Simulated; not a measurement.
# I3In: single point from an input written key by key

Aim: a single point from an input written key by key, for I3In, run from a script.

All numbers are computed with the Python package of the program. Level of theory: MP2/def2-SVP.

**1. The system**

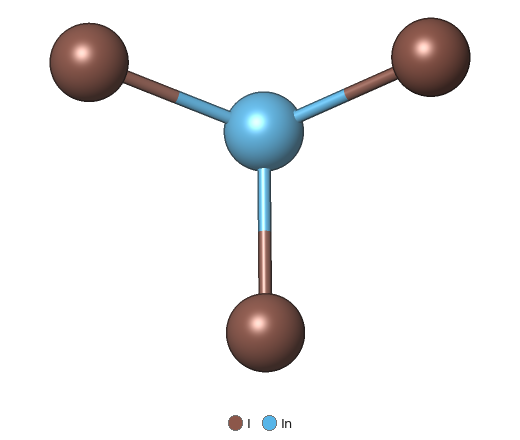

The starting structure, viewed from a chosen angle; iodine brown, indium blue.

No structure file is read: the coordinates are typed or built in the script.

**2. The code**

The input, deck.py:

```python
"""Run I3In from an input written out key by key."""

import dft as az


def main() -> None:
    deck = {
        "crystal": {
            "periodic": [False, False, False],
            "atoms": [
                {"symbol": "I", "position_ang": [-0.0358, 0.5078, 2.6816]},
                {"symbol": "In", "position_ang": [-0.5681, -0.3756, -0.1851]},
                {"symbol": "I", "position_ang": [1.5661, -2.2307, -0.8098]},
                {"symbol": "I", "position_ang": [-0.9067, 2.0382, -1.707]},
            ],
        },
        "basis": {"gaussian": {"orbitals": "def2-SVP"}},
        "correlation": {"method": "mp2"},
    }
    session = az.Session.from_dict(deck)
    summary = session.plan(threads=1).execute().report

    print(f"E = {summary['free_energy_ev']:.6f} eV = {summary['free_energy_ev'] / 27.211386246:.7f} Ha")
    print("converged:", summary["converged"], " doubts:", summary["published_state_doubts"] or "none")
    symbols = ["I", "In", "I", "I"]
    print("correlation energy", round(summary["free_energy_ev"] - summary["reference_energy_ev"], 5), "eV")
    cluster = summary["correlation"].get("coupled_cluster")
    if cluster:
        print("cycles", cluster["cycles"], " T1 diagnostic", round(cluster["t1_diagnostic"], 4), " largest double", round(cluster["largest_double"], 4))
    state = summary["mean_field"]["state"]
    print(f"mean field: {state['energy']['hartree']:.7f} Ha, <S^2> = {abs(state['spin_squared']):.4f}, stability: {state.get('stability', {}).get('kind')}")


if __name__ == "__main__":
    main()
```

**3. Running it**

Run with:

```sh
$ python deck.py
```

Standard output:

```text
E = -29380.827015 eV = -1079.7254778 Ha
converged: True  doubts: none
correlation energy -11.62918 eV
mean field: -1079.2981131 Ha, <S^2> = 0.0000, stability: minimum
```

Wall time 5.4 s (1 thread of Arm Neoverse V1, shared host); peak memory 0.31 GiB.

Lines on the test bed's own set-up are left out of the output.

**4. What the engine kept of the run**

The report of the run holds:

```
                              item         value
                 SCF cycles in all            13
orbitals (without the frozen core)            88
                 total energy (eV)  -29380.82702
```

**5. Again, from the shell**

The engine's input of that run, saved to a file, gives the whole log.

The input, input.yaml:

```yaml
crystal:
  periodic: [false, false, false]
  atoms:
    - { symbol: I, position_ang: [-0.0358, 0.5078, 2.6816] }
    - { symbol: In, position_ang: [-0.5681, -0.3756, -0.1851] }
    - { symbol: I, position_ang: [1.5661, -2.2307, -0.8098] }
    - { symbol: I, position_ang: [-0.9067, 2.0382, -1.707] }
basis:
  gaussian: { orbitals: def2-SVP }
correlation:
  method: mp2
```

Run with:

```sh
$ dft run input.yaml --threads 1 --pin off --max-ram 4096MiB --backend cpu --events-out ev --progress --plain --runs-dir out
```

Standard output:

```text
Warning: RAYON_NUM_THREADS=1 ignored (pool sized by the plan → 1); use --threads N
Engine: dft, aarch64-unknown-linux-gnu
Functional definition: HF
  exchange = exact_x
  correlation = 0
1341 factors; integrals over basis functions are off by at most 2.3e-4 eV
mean field evaluation 1: about -29367.3339 eV, gradient 1.9e1 eV
mean field evaluation 2: about -29367.3984 eV, gradient 1.9e1 eV
mean field evaluation 4: about -29369.1683 eV, gradient 1.5e0 eV
mean field evaluation 8: about -29369.1978 eV, gradient 1.6e-4 eV
mean field -29369.19783109 eV, -1079.2981131354 hartree, gradient 2.0e-6 eV, S^2 0.000000; 0 other end points of the search recorded, 0 dependent functions left out
16 core orbitals not correlated: weight in the atoms' cores, before any rotation towards them, 1.000 or more for the frozen orbitals, at most 0.000 for the correlated occupied ones
reference -29369.19783109 eV, -1079.2981131354 hartree; 32, 32 occupied and 56, 56 virtual orbitals, 1341 factors
second order -11.62918439 eV of doubles, -0.00000000 eV of singles
Total energy: -29380.82701549 eV, -1079.7254777793 hartree
```

Wall time 5.3 s (1 thread of Arm Neoverse V1, shared host); peak memory 0.27 GiB.

Script and command line differ by 0.000 meV in the energy.

**6. Outcome**

| quantity | value |
| --- | --- |
| total energy | -29380.8270 eV |

**Reading.** The run converged in 13 cycles with 88 orbitals. Reading the output:
- The geometry is a force-field or estimated start, not a minimum of this method, and the basis set is short of its limit.
- def2 sets replace the cores of elements past krypton by effective core potentials.
